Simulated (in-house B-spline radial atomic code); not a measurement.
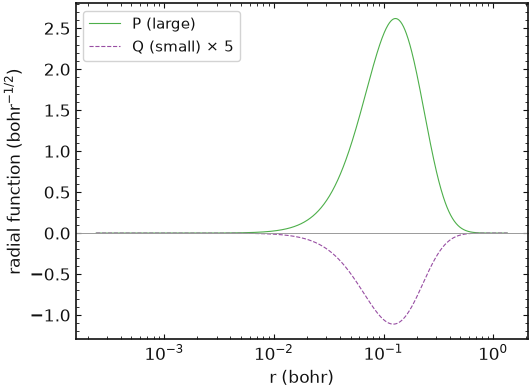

The polonium ion Po³¹⁺ in the configuration [Ar] 3d9 4s2 4p6 4d10 4f8 (3d3/2: 3, 3d5/2: 6, 4f5/2: 3.4286, 4f7/2: 4.5714). Level of theory: Dirac-Hartree-Fock, average of configuration, Fermi nucleus, basis-set limit. Computed with an in-house B-spline radial code.

```
Z = 84
electrons = 53.0
configuration = 1s2 2s2 2p6 3s2 3p6 3d-3 3d+6 4s2 4p6 4d10 4f8
hamiltonian = dirac
method = hf
spin_polarised = False
nucleus = fermi
rms_radius = 5.5628
mass_number = 209
atomic_mass = 208.982430361
speed_of_light = 137.035999084
```

The plot shows the large and small radial components of one occupied spinor.

Which spinor (n, l, j) is it?

It is 3d5/2. The spinor has κ = −3: the large component has l = 2 and 0 radial nodes, the small one has l = 3. The small component carries 0.69 % of the norm; ⟨r⟩ = 0.155 bohr and the eigenvalue is −3836 eV. The nodes of P give n − l − 1 and its extent picks the shell; Q has as many nodes as P for κ < 0 and one more for κ > 0.

Timing: the calculation behind this took 0.77 s of wall time on one thread (processor not recorded).
